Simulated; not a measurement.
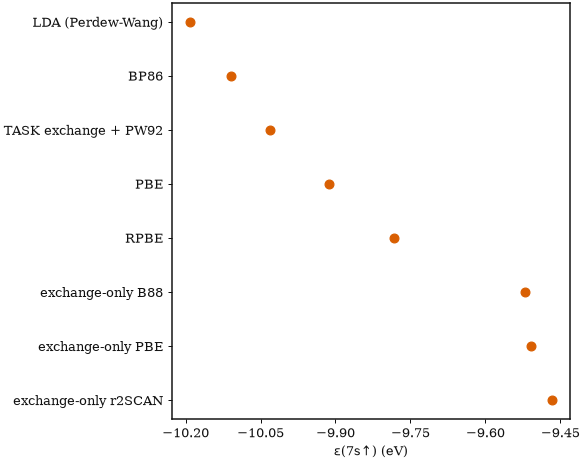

Fm⁺ (Z = 100, 99 electrons) in the configuration [Rn] 5f12 7s1 (high spin). All runs are scalar-relativistic, spin-polarised and spherical, computed with the in-house radial solver. The plot shows the eigenvalue (eV) of the 7s up orbital by 8 methods.

Rank the methods.

The deepest is LDA (Perdew-Wang) (−10.19) and the shallowest exchange-only r2SCAN (−9.467), a spread of 0.725 eV. In order (eV): LDA (Perdew-Wang) (−10.19), BP86 (−10.11), TASK exchange + PW92 (−10.03), PBE (−9.913), RPBE (−9.784), exchange-only B88 (−9.521), exchange-only PBE (−9.509), exchange-only r2SCAN (−9.467).

Cost: 8 timed runs behind this needed 0.32 to 0.35 s of wall time each (median 0.34 s), on one thread (processor not recorded).
